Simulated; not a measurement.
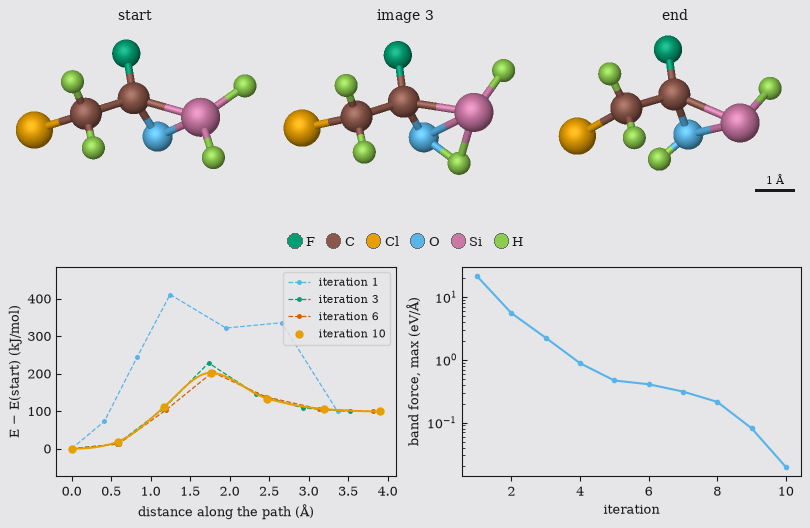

NEB run on C2H4ClFOSi. Images are numbered from 0 (start) to 6 (end). The plot follows the band through its iterations. The picture is a ball-and-stick view, seen from a free direction.

Method: RKS PBE-D4/def2-SVP. Run with 5 movable images; climbing image; force threshold 0.03 eV/Å; iteration limit 60; starting path through a guess of the saddle point.

**Judge this run.**

The result is final at these settings. The band converged in 10 iterations. The largest component of the band force went from 22 to 0.02 eV/Å. The climbing image converged on the top of the path. Its vibrational analysis gives one imaginary mode (1321i cm⁻¹), as a transition state must have. The first iteration put the highest image at 411.1 kJ/mol. Forward barrier 202.4 kJ/mol, backward barrier 103.1 kJ/mol, with image 3 at the top; the reaction energy is +99.3 kJ/mol.

Wall times: PBE-D4/def2-SVP vibrational analysis, 28 s; PBE-D4/def2-SVP path search (10 atoms), 41 s. They ran on 2 threads of AMD EPYC 9R45 (Zen 5). This isn't a like-for-like benchmark. The hosts were shared, so the times are rough. The program was a development build.
